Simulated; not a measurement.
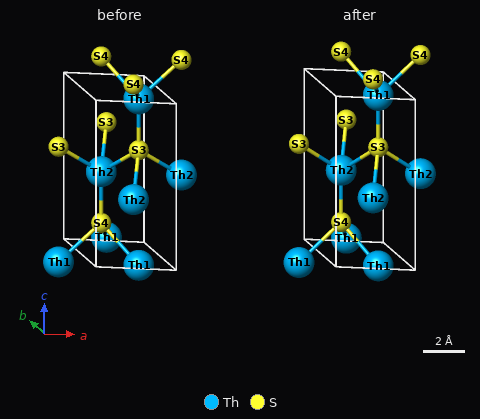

The structure of a crystal of ThS (built on the wurtzite type) (coarse preliminary run) before (left) and after (right) a relaxation, at one scale.

A ball-and-stick model of the cell of the calculation, seen from a free direction.

Case: volume 29.669 Å^3/atom.

All numbers below come from DFT PBEsol, scalar-relativistic, plane waves, PAW. (plane-wave cutoff 420 eV; k-point mesh 6 × 6 × 4; occupations gaussian; smearing width 0.05 eV; no spin polarisation; cell relaxed at fixed volume; force threshold 0.04 eV/Å; at most 40 steps)

Describe what moved and what it gained.

The largest moves relative to the cell, 0.018 Å, are those of Th1, Th2, S3 and S4. S3 goes along +c. By element the largest moves are S 0.018 Å, Th 0.018 Å. The drawn cell changes at constant volume: a = b 3.948 → 3.901 Å (−1.2 %), c 8.792 → 9.005 Å (+2.4 %). Some distances before and after: Th1–S3 2.709 → 2.739 Å, Th1–S4 2.836 → 2.861 Å. Bond angles that change, for instance: S4–Th1–S4 88.2° → 86.0°, Th2–S3–Th2 88.2° → 86.0°. The space group stays P6_3mc (No. 186). After 2 accepted moves (4 points after the start) the energy has fallen by 4.6 meV per atom. The largest force component goes from 0.039 to 0.00092 eV/Å. The pressure goes from −3.50 to −4.47 GPa. The line search rejected the trial step at point 2 of the run. The SCF was repeated once at an unchanged geometry on a basis and grid sized afresh for the cell, which shifted the energy by less than 0.05 meV per atom at most. The run took roughly 60 core-seconds on a shared host.
